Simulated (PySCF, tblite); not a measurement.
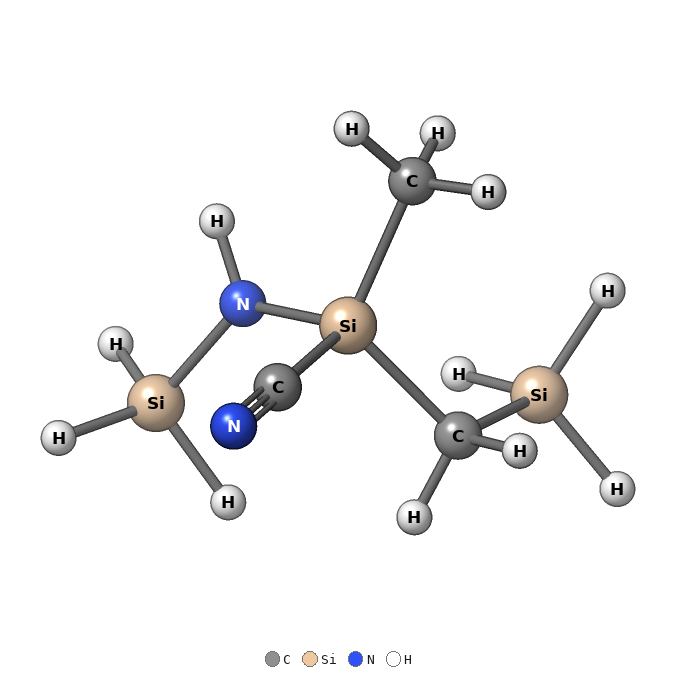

Double and triple bonds are drawn as two and three sticks.

The computed structure is the end point of a GFN2-xTB optimisation. A GFN2-xTB frequency run at this geometry shows a minimum.

Identify the structure.

It has 20 atoms: 3 carbon, 12 hydrogen, 2 nitrogen and 3 silicon (C₃H₁₂N₂Si₃). SMILES: `C[Si@](C#N)(C[SiH3])N[SiH3]`. It has no ring. Among its groups: nitrile, Si–H bond, Si–N bond. This geometry has C1 symmetry. Coordination: 2 C tetrahedral; 3 Si tetrahedral; 1 C linear; 1 N trigonal planar.

The parts below concern this one geometry. Atoms keep their numbers from picture to picture.

### NMR shielding

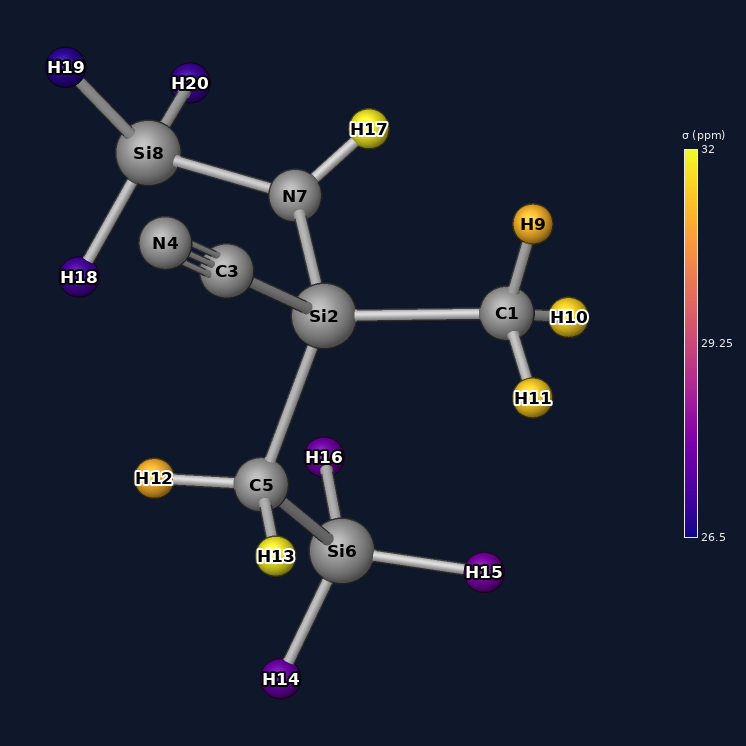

Atoms are coloured by their isotropic NMR shieldings (H only, the others grey). A GFN2-xTB frequency run at this geometry shows a minimum. Method: GIAO PBE0/pcSseg-1 NMR shielding, non-relativistic, gas phase (PySCF 2.14.0).

> Which H atom is the most shielded (lowest chemical shift)?

H13 (31.84 ppm).

> Which H atom is the least shielded (highest chemical shift)?

H19 (26.78 ppm).

> How wide is the range of H shifts?

5.06 ppm.

List the isotropic NMR shieldings of the H atoms.

```
atom  σ (ppm)
  H9    31.16
 H10    31.48
 H11    31.45
 H12    31.08
 H13    31.84
 H14    27.63
 H15    27.83
 H16    27.71
 H17    31.83
 H18    27.13
 H19    26.78
 H20    27.01
```

### Electronic properties

A GFN2-xTB frequency run at this geometry shows a minimum. Level of theory: PBE0/pcSseg-1, gas phase (PySCF 2.14.0).

What does the calculation give?

- dipole moment: 3.79 D
- HOMO energy (Kohn–Sham orbital): −7.87 eV
- LUMO energy (Kohn–Sham orbital): −0.28 eV
- HOMO–LUMO gap: 7.60 eV

### Quadrupole coupling

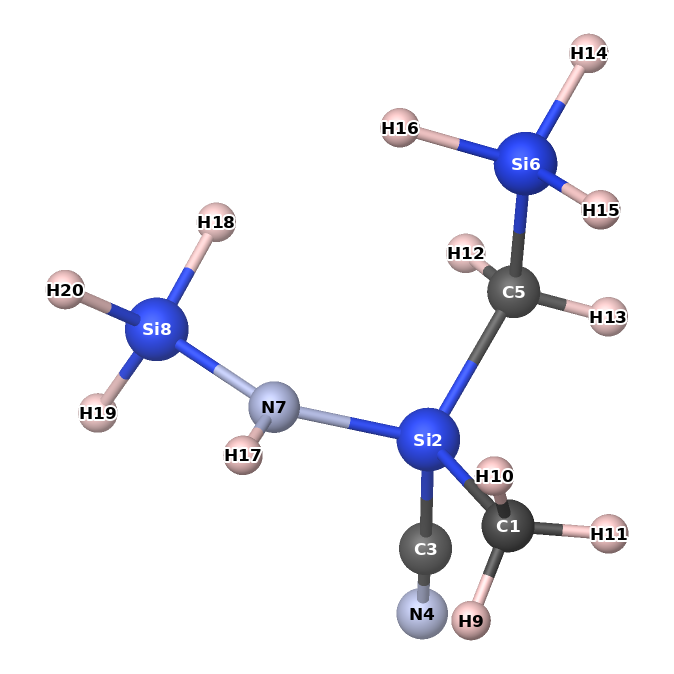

A GFN2-xTB frequency run at this geometry shows a minimum. Electric field gradients from the ground-state density, PBE0/pcSseg-1 (PySCF 2.14.0), non-relativistic apart from any core potentials.

Give the largest field-gradient component, the quadrupole coupling constant and the asymmetry for 14N at N4 (Q = 20.44 mb), 14N at N7 (Q = 20.44 mb), 2H at H9 (Q = 2.86 mb), 2H at H10 (Q = 2.86 mb).

```
atom  V_zz (a.u.)  e²qQ/h (MHz)     η
  N4       −1.152         −5.53  0.03
  N7       −0.765         −3.67  0.42
  H9        0.323         0.217  0.01
 H10        0.324         0.218  0.01
```

### Charges

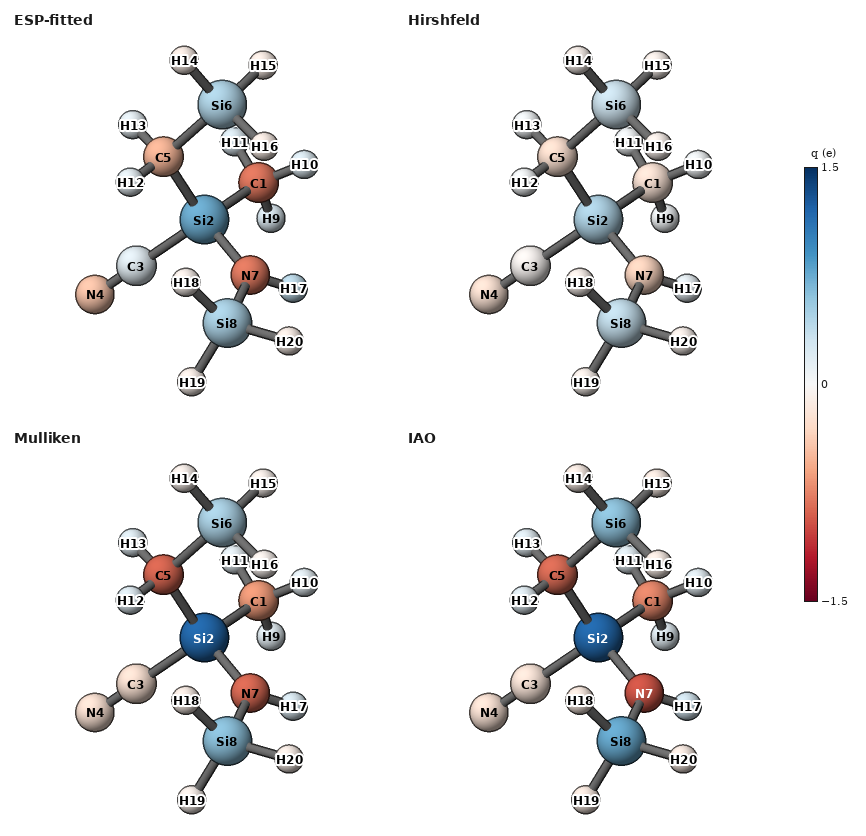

Atomic charges of one calculation by 4 schemes, on one colour scale. A GFN2-xTB frequency run at this geometry shows a minimum. Level of theory: PBE0/pcSseg-1 (PySCF 2.14.0).

> On which atom do the schemes disagree most?

On Si2 (from 0.46 to 1.16 e).

List the charges (e), one line for each set of equivalent atoms.

```
atom  ESP-fitted  Hirshfeld  Mulliken    IAO
  C1       −0.79      −0.21     −0.64  −0.73
 Si2        0.73       0.46      1.16   1.16
  C3        0.16      −0.04     −0.22  −0.18
  N4       −0.41      −0.21     −0.22  −0.21
  C5       −0.50      −0.25     −0.87  −0.84
 Si6        0.45       0.32      0.48   0.61
  N7       −0.78      −0.33     −0.85  −0.94
 Si8        0.47       0.36      0.62   0.76
  H9        0.20       0.05      0.15   0.17
 H10        0.20       0.05      0.15   0.16
 H11        0.21       0.05      0.15   0.17
 H12        0.14       0.05      0.18   0.17
 H13        0.14       0.05      0.18   0.17
 H14       −0.11      −0.08     −0.07  −0.11
 H15       −0.11      −0.08     −0.08  −0.12
 H16       −0.11      −0.08     −0.07  −0.12
 H17        0.38       0.12      0.22   0.27
 H18       −0.07      −0.07     −0.11  −0.13
 H19       −0.09      −0.08     −0.08  −0.14
 H20       −0.09      −0.08     −0.10  −0.13
```

Mulliken values depend strongly on the basis set and can even reverse the polarity of a bond. The geometry is semi-empirical. Around Si such bond lengths and angles can be off by a tenth of an ångström or more and by several degrees, and values that hang on the shape move with them.

Wall-clock, with 20 atoms in the input: PBE0/pcSseg-1 NMR shielding in PySCF, 2.2 min, on one thread of Intel Xeon at 2.5 GHz. Time covers all that its run computed. The hosts were shared with other jobs.
